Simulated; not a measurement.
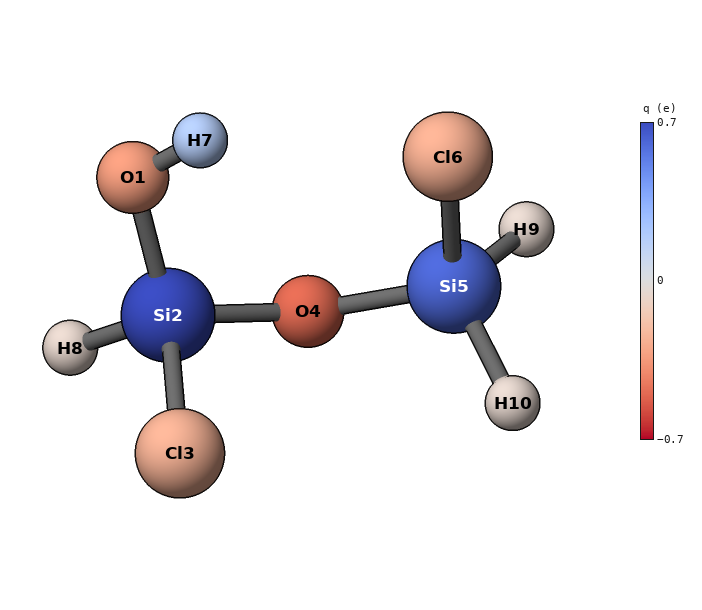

Atoms are coloured by their Mulliken charges. Computed geometry: PBE-D4/def2-SVP optimisation. No frequency run is at hand to confirm it as a minimum. Method: RKS PBE-D4/def2-SVP.

Give the Mulliken charges atom by atom.

| atom | value (e) |
| --- | --- |
| O1 | −0.33 |
| Si2 | 0.70 |
| Cl3 | −0.25 |
| O4 | −0.49 |
| Si5 | 0.60 |
| Cl6 | −0.26 |
| H7 | 0.18 |
| H8 | −0.06 |
| H9 | −0.05 |
| H10 | −0.05 |

Mulliken values depend strongly on the basis set and can even reverse the polarity of a bond.

The run behind this (10 atoms in its input) took 56 s of wall time on 2 threads of AMD EPYC 7R13. The host was shared with other jobs. The program was a development build.
